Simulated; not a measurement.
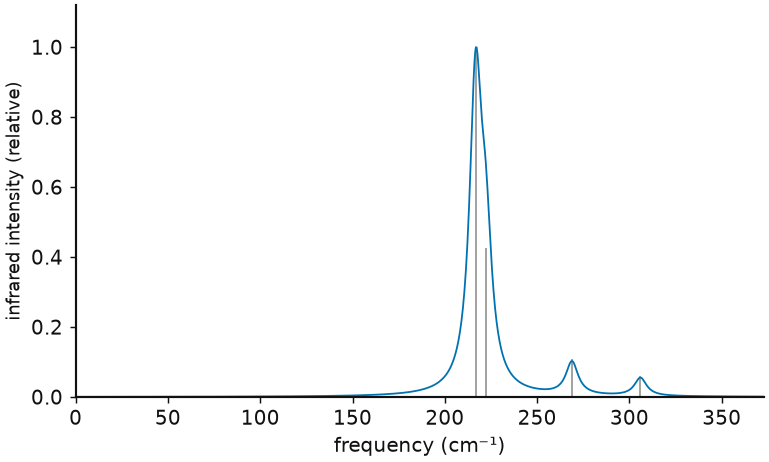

The plot gives the computed infrared spectrum of the zone-centre phonons for SrCaF₄, space group P4/mmm (No. 123) (cell built by us, not taken from a database). Lines are broadened by Lorentzians of 8 cm⁻¹ full width; the spectrum is scaled to its strongest line. These are zero-field (TO) frequencies; inactive modes don't show.

Structure:
```yaml
crystal:
  lattice:
    - [3.94691, 0.00000, 0.00000]
    - [0.00000, 3.94691, 0.00000]
    - [0.00000, 0.00000, 5.61761]
  atoms:
    - { symbol: Ca, position: [0.00000, 0.00000, 0.00000] }
    - { symbol: F, position: [0.00000, 0.50000, 0.76199] }
    - { symbol: F, position: [0.00000, 0.50000, 0.23801] }
    - { symbol: Sr, position: [0.50000, 0.50000, 0.50000] }
    - { symbol: F, position: [0.50000, 0.00000, 0.23801] }
    - { symbol: F, position: [0.50000, 0.00000, 0.76199] }
```

Calculation: perturbation theory at the zone centre of a relaxed insulator, optical modes (intensities summed over a level), dielectric tensors and Born charges, a negative frequency is imaginary, spin-unpolarised plane waves. Level: PBEsol.

| setting | value |
| --- | --- |
| periodic directions | 3 |
| potentials | PAW |
| wave cutoff | 420 eV |
| k mesh | 6×6×4 |

Which are the strongest infrared lines?

The strongest infrared line is at 216.7 cm⁻¹, followed by 222.2 (42 % of it) and 268.9 (11 % of it).

Keep in mind: empty bands loosely converged; reference bands not vouched for.

Timing: the PBEsol phonon run behind this took 40 s of wall time on one NVIDIA H100 GPU, with 2 threads of AMD EPYC 7R13 (Zen 3). The host was shared, and the program was a development build.
